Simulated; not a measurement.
**CH2NOSi: geometry relaxation**

System: CH2NOSi, multiplicity 2, SMILES O=C=N[SiH2].
Method: HF/6-31G*, UHF.

The geometry comes from this level: PBE0-D4/def2-TZVP. Figures and captions count atoms from 1; the log counts them from 0 in places.

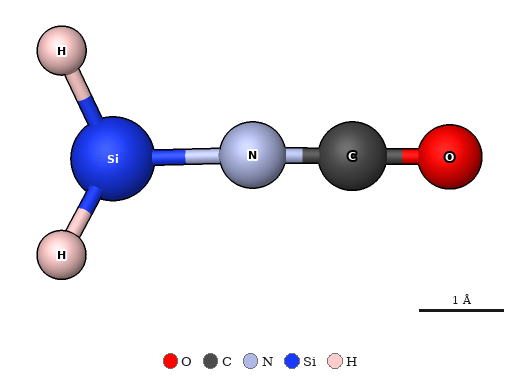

Figure 1. The input geometry (ball-and-stick view, seen on its broad side). Bond lengths as drawn: C–N 1.19 Å, C–O 1.16 Å, H–Si 1.49 Å and N–Si 1.71 Å.

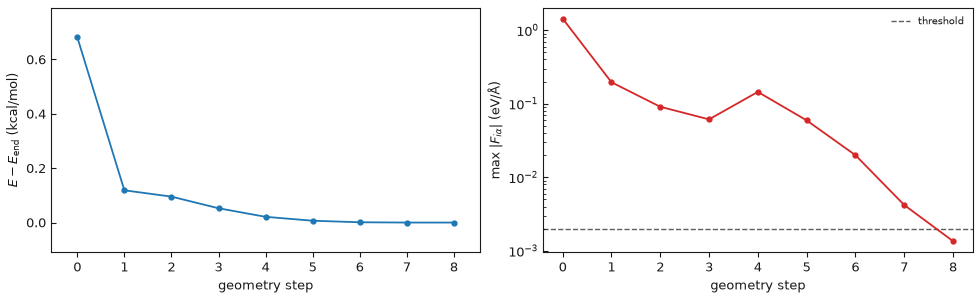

Figure 2. Progress of the relaxation, step by step (the first geometry is step 0 here and step 1 in the log).

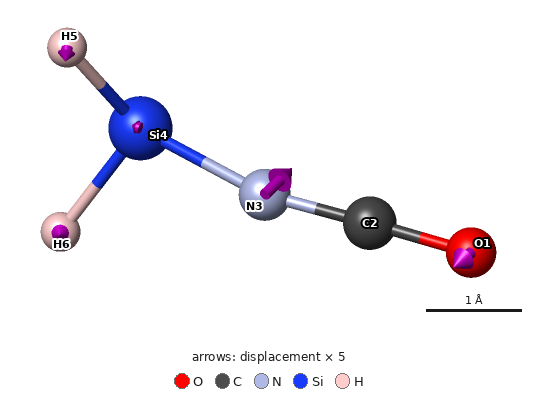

Figure 3. The starting structure with the displacements as pink arrows, magnified 5 times (ball-and-stick view, seen at a tilt). The two geometries are laid on each other by the best rigid fit. The largest move after the best rigid fit is that of N3, 0.11 Å. By element the largest moves are N 0.11 Å, O 0.07 Å, H 0.03 Å, Si 0.02 Å, C 0.01 Å. Distances before and after: C2–N3 1.195 → 1.180 Å, Si4–H5 1.486 → 1.472 Å, O1–C2 1.164 → 1.154 Å, N3–Si4 1.706 → 1.715 Å. Among the angles that change: C2–N3–Si4 162.2° → 170.6°. After 8 geometry steps the energy has fallen by 0.68 kcal/mol. The largest force component goes from 1.4 to 0.0014 eV/Å. (Atoms are counted from 1 in the order of the input.)

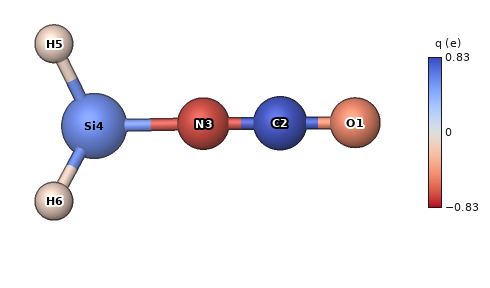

Figure 4. Mulliken charges, as the colour of each atom (ball-and-stick view, seen on its broad side; atoms are numbered from 1 in the order of the input). By element: O −0.48, C +0.79, N −0.69, Si +0.62 and H −0.12 e.

The input and output of the run follow.

Input file
```yaml
crystal:
  periodic: [false, false, false]
  atoms:
    - {symbol: O, position_ang: [1.089700, -2.025700, 1.610400]}
    - {symbol: C, position_ang: [0.648500, -1.177800, 0.945400]}
    - {symbol: N, position_ang: [0.216300, -0.284900, 0.279200]}
    - {symbol: Si, position_ang: [-0.683300, 0.591600, -0.875300]}
    - {symbol: H, position_ang: [0.261300, 1.214200, -1.839100]}
    - {symbol: H, position_ang: [-1.490500, 1.618700, -0.166800]}
basis:
  gaussian:
    orbitals: "6-31G*"
magnetization:
  spin_polarized: true
  initial_magnetization: 1
hamiltonian:
  xc: hf
relax:
  f_tol: 0.002
output:
  orbitals: {seedname: orbitals}
```

Command:
```bash
dft run molecule.yaml --threads 1 --pin off --max-ram 3480MiB --events-out events.jsonl --progress --plain --runs-dir runs
```

Output
```
The last accepted step is kept in runs//last_step.txt (removed where the run ends without a failure and the disk answers)
Functional definition: HF
  name "HF"
  exchange = exact_x
  correlation = 0
693 factors; integrals over basis functions are off by at most 4.2e-4 eV
mean field evaluation 1: about -12439.9111 eV, gradient 2.5e1 eV
mean field evaluation 2: about -12439.9873 eV, gradient 2.5e1 eV
mean field evaluation 4: about -12442.6412 eV, gradient 2.6e0 eV
mean field evaluation 8: about -12442.7108 eV, gradient 1.6e-1 eV
mean field -12442.71127407 eV, -457.2612053494 hartree, gradient 5.1e-5 eV, S^2 0.754245; 0 other end points of the search recorded, 0 dependent functions left out
the calculation of the forces begins
reference -12442.71127407 eV, -457.2612053494 hartree; 19, 18 occupied and 49, 50 virtual orbitals, 693 factors
relax step   1: F+E_penalty+E_count = -12442.71127407 eV  Δ(F+E_penalty+E_count) = +0.000e0 eV  max|allowed force component| = 1.437e0 eV/Å  Δτ_max = 0.0000 Å  (47 SCF iters, accepted)
these checks for a lower state are left out or cut short: starts, cluster_reference, orbital_swaps, neighbouring_geometries, increment
693 factors; integrals over basis functions are off by at most 4.2e-4 eV
mean field evaluation 16: about -12442.7357 eV, gradient 6.1e-4 eV
mean field -12442.73570706 eV, -457.2621032452 hartree, gradient 2.6e-5 eV, S^2 0.754014; 0 other end points of the search recorded, 0 dependent functions left out
the calculation of the forces begins
reference -12442.73570706 eV, -457.2621032452 hartree; 19, 18 occupied and 49, 50 virtual orbitals, 693 factors
relax step   2: F+E_penalty+E_count = -12442.73570706 eV  Δ(F+E_penalty+E_count) = -2.443e-2 eV  max|allowed force component| = 1.961e-1 eV/Å  Δτ_max = 0.0159 Å  (46 SCF iters, accepted)
these checks for a lower state are left out or cut short: starts, cluster_reference, orbital_swaps, neighbouring_geometries, increment
693 factors; integrals over basis functions are off by at most 4.2e-4 eV
mean field -12442.73671350 eV, -457.2621402314 hartree, gradient 1.8e-5 eV, S^2 0.754030; 0 other end points of the search recorded, 0 dependent functions left out
the calculation of the forces begins
reference -12442.73671350 eV, -457.2621402314 hartree; 19, 18 occupied and 49, 50 virtual orbitals, 693 factors
relax step   3: F+E_penalty+E_count = -12442.73671350 eV  Δ(F+E_penalty+E_count) = -1.006e-3 eV  max|allowed force component| = 9.101e-2 eV/Å  Δτ_max = 0.0050 Å  (39 SCF iters, accepted)
these checks for a lower state are left out or cut short: starts, cluster_reference, orbital_swaps, neighbouring_geometries, increment
693 factors; integrals over basis functions are off by at most 4.2e-4 eV
mean field evaluation 32: about -12442.7386 eV, gradient 2.3e-5 eV
mean field -12442.73856874 eV, -457.2622084100 hartree, gradient 2.3e-5 eV, S^2 0.754072; 0 other end points of the search recorded, 0 dependent functions left out
the calculation of the forces begins
reference -12442.73856874 eV, -457.2622084100 hartree; 19, 18 occupied and 49, 50 virtual orbitals, 693 factors
relax step   4: F+E_penalty+E_count = -12442.73856874 eV  Δ(F+E_penalty+E_count) = -1.855e-3 eV  max|allowed force component| = 6.132e-2 eV/Å  Δτ_max = 0.0272 Å  (45 SCF iters, accepted)
these checks for a lower state are left out or cut short: starts, cluster_reference, orbital_swaps, neighbouring_geometries, increment
693 factors; integrals over basis functions are off by at most 4.1e-4 eV
mean field -12442.73993643 eV, -457.2622586719 hartree, gradient 3.0e-5 eV, S^2 0.754023; 0 other end points of the search recorded, 0 dependent functions left out
the calculation of the forces begins
reference -12442.73993643 eV, -457.2622586719 hartree; 19, 18 occupied and 49, 50 virtual orbitals, 693 factors
relax step   5: F+E_penalty+E_count = -12442.73993643 eV  Δ(F+E_penalty+E_count) = -1.368e-3 eV  max|allowed force component| = 1.449e-1 eV/Å  Δτ_max = 0.0739 Å  (43 SCF iters, accepted)
these checks for a lower state are left out or cut short: starts, cluster_reference, orbital_swaps, neighbouring_geometries, increment
693 factors; integrals over basis functions are off by at most 4.1e-4 eV
mean field -12442.74055892 eV, -457.2622815479 hartree, gradient 2.0e-5 eV, S^2 0.754066; 0 other end points of the search recorded, 0 dependent functions left out
the calculation of the forces begins
reference -12442.74055892 eV, -457.2622815479 hartree; 19, 18 occupied and 49, 50 virtual orbitals, 693 factors
relax step   6: F+E_penalty+E_count = -12442.74055892 eV  Δ(F+E_penalty+E_count) = -6.225e-4 eV  max|allowed force component| = 5.947e-2 eV/Å  Δτ_max = 0.0101 Å  (38 SCF iters, accepted)
these checks for a lower state are left out or cut short: starts, cluster_reference, orbital_swaps, neighbouring_geometries, increment
693 factors; integrals over basis functions are off by at most 4.1e-4 eV
mean field -12442.74080613 eV, -457.2622906328 hartree, gradient 2.2e-5 eV, S^2 0.754045; 0 other end points of the search recorded, 0 dependent functions left out
the calculation of the forces begins
reference -12442.74080613 eV, -457.2622906328 hartree; 19, 18 occupied and 49, 50 virtual orbitals, 693 factors
relax step   7: F+E_penalty+E_count = -12442.74080613 eV  Δ(F+E_penalty+E_count) = -2.472e-4 eV  max|allowed force component| = 2.001e-2 eV/Å  Δτ_max = 0.0064 Å  (35 SCF iters, accepted)
these checks for a lower state are left out or cut short: starts, cluster_reference, orbital_swaps, neighbouring_geometries, increment
693 factors; integrals over basis functions are off by at most 4.1e-4 eV
mean field -12442.74085100 eV, -457.2622922815 hartree, gradient 1.6e-5 eV, S^2 0.754028; 0 other end points of the search recorded, 0 dependent functions left out
the calculation of the forces begins
reference -12442.74085100 eV, -457.2622922815 hartree; 19, 18 occupied and 49, 50 virtual orbitals, 693 factors
relax step   8: F+E_penalty+E_count = -12442.74085100 eV  Δ(F+E_penalty+E_count) = -4.486e-5 eV  max|allowed force component| = 4.204e-3 eV/Å  Δτ_max = 0.0083 Å  (37 SCF iters, accepted)
these checks for a lower state are left out or cut short: starts, cluster_reference, orbital_swaps, neighbouring_geometries, increment
693 factors; integrals over basis functions are off by at most 4.1e-4 eV
mean field -12442.74085159 eV, -457.2622923032 hartree, gradient 3.8e-5 eV, S^2 0.754028; 0 other end points of the search recorded, 0 dependent functions left out
the calculation of the forces begins
reference -12442.74085159 eV, -457.2622923032 hartree; 19, 18 occupied and 49, 50 virtual orbitals, 693 factors
relax step   9: F+E_penalty+E_count = -12442.74085159 eV  Δ(F+E_penalty+E_count) = -5.917e-7 eV  max|allowed force component| = 1.357e-3 eV/Å  Δτ_max = 0.0002 Å  (30 SCF iters, accepted)
693 factors; integrals over basis functions are off by at most 4.1e-4 eV
mean field evaluation 64: about -12439.9777 eV, gradient 2.4e1 eV
mean field -12442.74085159 eV, -457.2622923032 hartree, gradient 3.8e-5 eV, S^2 0.754028; 1 other end points of the search recorded, 0 dependent functions left out
the calculation of the forces begins
reference -12442.74085159 eV, -457.2622923032 hartree; 19, 18 occupied and 49, 50 virtual orbitals, 693 factors
Total energy: -12442.74085159 eV, -457.2622923032 hartree
Atom 0 at     1.121875    -1.973002     1.632610 Å, force     0.000845    -0.001066     0.001169 eV/Å
Atom 1 at     0.642068    -1.184622     0.940289 Å, force    -0.000884     0.000727    -0.001114 eV/Å
Atom 2 at     0.159635    -0.368149     0.238455 Å, force    -0.000438     0.001357    -0.000789 eV/Å
Atom 3 at    -0.692214     0.605200    -0.888122 Å, force     0.000107    -0.000973     0.000168 eV/Å
Atom 4 at     0.270569     1.228818    -1.811344 Å, force     0.000337    -0.000087     0.000119 eV/Å
Atom 5 at    -1.459933     1.627855    -0.158087 Å, force     0.000033     0.000042     0.000447 eV/Å
Dipole moment:    -0.252702     0.274974    -0.330846 e Å
```

Trajectory as extended XYZ (Å, eV, eV/Å), 9 frames, from step=1 to step=9
```
6
Properties=species:S:1:pos:R:3:forces:R:3 step=1 energy=-12442.71127
O     1.0897   -2.0257    1.6104   -0.5480   1.0330  -0.8209
C     0.6485   -1.1778    0.9454    0.0182   0.1616  -0.0195
N     0.2163   -0.2849    0.2792    0.7057  -1.4372   1.0833
Si   -0.6833    0.5916   -0.8753   -0.1192   0.4817  -0.2435
H     0.2613    1.2142   -1.8391   -0.2027  -0.0798   0.1666
H    -1.4905    1.6187   -0.1668    0.1459  -0.1593  -0.1661
6
Properties=species:S:1:pos:R:3:forces:R:3 step=2 energy=-12442.73571
O     1.0845   -2.0161    1.6027    0.0302  -0.0947   0.0544
C     0.6480   -1.1772    0.9447    0.0723   0.0245   0.0700
N     0.2206   -0.2953    0.2862   -0.0342  -0.0458  -0.0252
Si   -0.6795    0.5897   -0.8709   -0.0625   0.1961  -0.1130
H     0.2489    1.2178   -1.8299   -0.0281  -0.0344   0.0309
H    -1.4805    1.6172   -0.1790    0.0223  -0.0458  -0.0172
6
Properties=species:S:1:pos:R:3:forces:R:3 step=3 energy=-12442.73671
O     1.0858   -2.0173    1.6044    0.0042  -0.0379   0.0136
C     0.6486   -1.1783    0.9456    0.0380   0.0749   0.0221
N     0.2199   -0.2967    0.2857   -0.0230  -0.0910  -0.0028
Si   -0.6796    0.5945   -0.8721   -0.0298   0.0567  -0.0446
H     0.2488    1.2171   -1.8309    0.0017  -0.0005   0.0092
H    -1.4816    1.6167   -0.1789    0.0087  -0.0021   0.0025
6
Properties=species:S:1:pos:R:3:forces:R:3 step=4 energy=-12442.73857
O     1.0946   -2.0078    1.6115    0.0161  -0.0094   0.0192
C     0.6483   -1.1789    0.9454    0.0175  -0.0062   0.0200
N     0.2043   -0.3154    0.2736   -0.0036  -0.0348   0.0043
Si   -0.6819    0.5976   -0.8753   -0.0469   0.0500  -0.0613
H     0.2535    1.2206   -1.8267    0.0076   0.0004   0.0097
H    -1.4767    1.6200   -0.1747    0.0093   0.0000   0.0082
6
Properties=species:S:1:pos:R:3:forces:R:3 step=5 energy=-12442.73994
O     1.1207   -1.9774    1.6322   -0.0457   0.1408  -0.0817
C     0.6446   -1.1826    0.9425   -0.0830   0.0161  -0.0907
N     0.1611   -0.3647    0.2395    0.0895  -0.1449   0.1284
Si   -0.6963    0.6025   -0.8918    0.0734   0.0118   0.0748
H     0.2697    1.2299   -1.8094   -0.0118  -0.0130  -0.0205
H    -1.4578    1.6284   -0.1592   -0.0225  -0.0109  -0.0103
6
Properties=species:S:1:pos:R:3:forces:R:3 step=6 energy=-12442.74056
O     1.1208   -1.9766    1.6321   -0.0136   0.0595  -0.0284
C     0.6437   -1.1841    0.9419   -0.0293  -0.0206  -0.0257
N     0.1609   -0.3671    0.2399    0.0448  -0.0209   0.0517
Si   -0.6898    0.6079   -0.8862   -0.0244  -0.0180  -0.0212
H     0.2707    1.2279   -1.8155   -0.0070   0.0042   0.0293
H    -1.4643    1.6281   -0.1582    0.0295  -0.0042  -0.0056
6
Properties=species:S:1:pos:R:3:forces:R:3 step=7 energy=-12442.74081
O     1.1190   -1.9779    1.6304   -0.0008   0.0200  -0.0056
C     0.6434   -1.1838    0.9415   -0.0153  -0.0040  -0.0149
N     0.1644   -0.3625    0.2425    0.0146  -0.0134   0.0182
Si   -0.6910    0.6049   -0.8868   -0.0040  -0.0064  -0.0026
H     0.2684    1.2282   -1.8134    0.0044   0.0015   0.0008
H    -1.4622    1.6274   -0.1605    0.0010   0.0023   0.0041
6
Properties=species:S:1:pos:R:3:forces:R:3 step=8 energy=-12442.74085
O     1.1218   -1.9729    1.6325   -0.0002  -0.0009  -0.0001
C     0.6420   -1.1846    0.9402    0.0030  -0.0025   0.0040
N     0.1596   -0.3680    0.2385   -0.0007   0.0005  -0.0011
Si   -0.6922    0.6050   -0.8881   -0.0012   0.0042  -0.0027
H     0.2706    1.2287   -1.8112   -0.0006  -0.0007   0.0001
H    -1.4598    1.6278   -0.1580   -0.0002  -0.0006  -0.0003
6
Properties=species:S:1:pos:R:3:forces:R:3 step=9 energy=-12442.74085
O     1.1219   -1.9730    1.6326    0.0008  -0.0011   0.0012
C     0.6421   -1.1846    0.9403   -0.0009   0.0007  -0.0011
N     0.1596   -0.3681    0.2385   -0.0004   0.0014  -0.0008
Si   -0.6922    0.6052   -0.8881    0.0001  -0.0010   0.0002
H     0.2706    1.2288   -1.8113    0.0003  -0.0001   0.0001
H    -1.4599    1.6279   -0.1581    0.0000   0.0000   0.0004
```

Summary

```json
{"quantity": "outcome", "value": "converged"}
{"quantity": "total energy", "value": "−457.262292 hartree"}
{"quantity": "basis functions", "value": "68"}
{"quantity": "largest force", "value": "0.002 eV/Å"}
{"quantity": "⟨S²⟩", "value": "0.754"}
{"quantity": "SCF solution under orbital rotations", "value": "stable"}
{"quantity": "HOMO (either spin)", "value": "−9.18 eV"}
{"quantity": "LUMO (either spin)", "value": "1.01 eV"}
{"quantity": "dipole moment", "value": "2.40 D"}
{"quantity": "hardware", "value": "1 thread of Arm Neoverse V1, 24 GiB of memory available, shared host"}
{"quantity": "wall time", "value": "15 s"}
{"quantity": "peak memory", "value": "0.12 GiB"}
```
